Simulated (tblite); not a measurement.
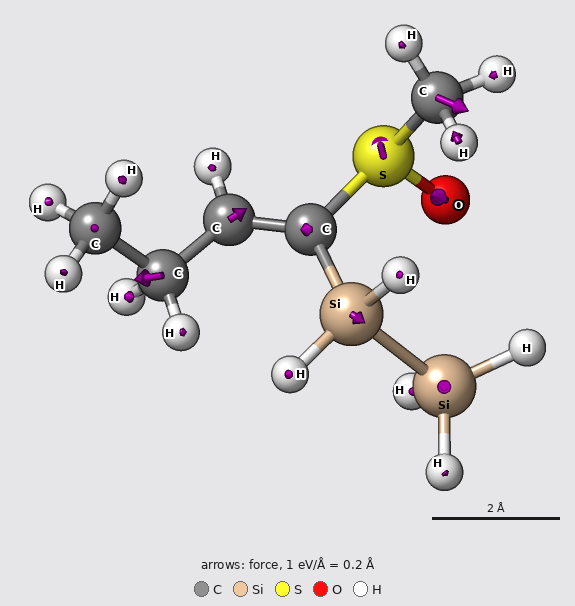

Starting geometry of C5H14OSSi2 with the computed forces as purple arrows. Style: ball-and-stick. Shown face on.

Level of theory: tblite, GFN2-xTB geometry optimisation, gas phase. 

Q: What follows when this structure is relaxed?

A: It isn't relaxed: the largest force vector, on the S atom, is 4.78 eV/Å. The final displacements have little in common with the starting forces (cosine between the two patterns 0.15). After 128 geometry steps the energy has fallen by 31.8 kcal/mol. The largest move after the best rigid fit is that of an H atom, 1.10 Å. By element the largest moves are H 1.10 Å, O 0.88 Å, C 0.55 Å, Si 0.43 Å, S 0.40 Å. Among the contacts that change: O–Si 3.267 → 2.642 Å, C–Si 1.823 → 1.896 Å, C–S 1.785 → 1.846 Å, O–S 1.533 → 1.478 Å. Among the angles between lasting bonds that change: C–S–C 112.7° → 94.8°, Si–Si–H 106.9° → 117.2°, C–Si–H 115.9° → 105.7°. Among other motions, groups turn about C–S by about 35°, C–C by about 30°, C–S by about 30°. Cost: 1.6 s on 1 thread of Arm Neoverse V1, on a shared host.
